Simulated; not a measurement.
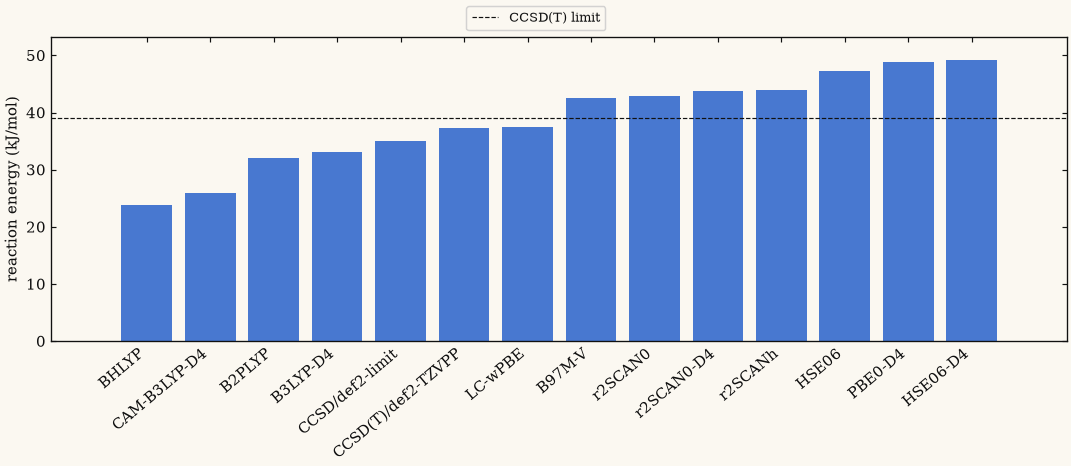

Electronic reaction energy of AlSiPH₅Cl (P[SiH2][AlH][Cl]) + SiH₄O (O[SiH3]) → SiPH₅O ([SiH3]OP) + AlSiH₄Cl ([SiH3][AlH][Cl]) (SMILES in brackets) at several levels (functionals in def2-TZVPP unless a basis is named), isolated molecules at PBE0-D4 triple-zeta geometries, minima by their frequencies, no zero-point or thermal terms. The line is frozen-core CCSD(T) at the basis limit (MP2 extrapolated from triple and quadruple zeta, plus CCSD(T) less MP2 in a smaller set). B2PLYP holds a correlation term that converges slowly with the basis, so part of the distance to the limit is basis error. No dispersion term is added to BHLYP, B2PLYP, LC-wPBE, r2SCAN0, r2SCANh and HSE06. The distance of CCSD(T)/def2-TZVPP to the limit includes basis error.

Q: What do zero-point energy and temperature add?

A: Zero-point change −5.3 kJ/mol; at 298.15 K and 1 bar the CCSD(T) limit plus thermal terms gives an enthalpy of reaction of 33.6 and a free energy of 28.5 kJ/mol (harmonic PBE0-D4 modes, ideal gas).

Q: What range do the values span, the line included?

A: From 23.8 kJ/mol (BHLYP) to 49.3 kJ/mol (HSE06-D4).

Note: one conformer of each flexible molecule.
